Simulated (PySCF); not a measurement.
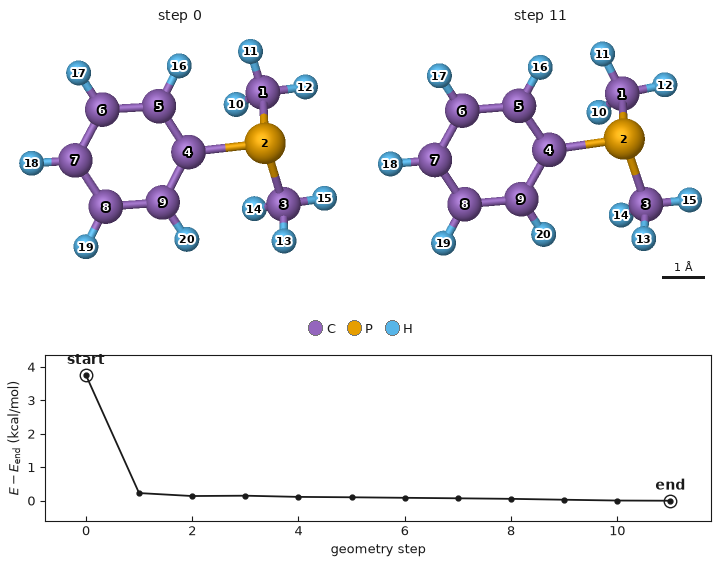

First and last geometry of a relaxation of C$_{8}$H$_{11}$P, with the history of the run. Style: ball-and-stick. Shown at a tilt.

The start comes from GFN2-xTB. Its atoms were then displaced at random by about 0.01 Å.

Level of theory: PBE0-D3(BJ)/def2-SVP geometry optimisation, gas phase (PySCF). 

> Read the history and describe the run.

It converged. The atom that moves furthest after the best rigid fit is H20 (0.38 Å). By element the largest moves are H 0.38 Å, C 0.20 Å, P 0.13 Å. Near-neighbour distances that change, for instance: C4–C5 1.364 → 1.404 Å, P2–C4 1.870 → 1.841 Å, C7–H18 1.063 → 1.093 Å, C3–H15 1.072 → 1.101 Å. Among the angles between lasting bonds that change: C1–P2–C3 96.7° → 99.4°, P2–C3–H14 110.7° → 113.4°, H11–C1–H12 105.2° → 107.8°. Over 11 geometry steps the energy falls by 3.76 kcal/mol. Cost: 2.7 min on 1 thread of AMD EPYC 7R13 Processor (shared host).
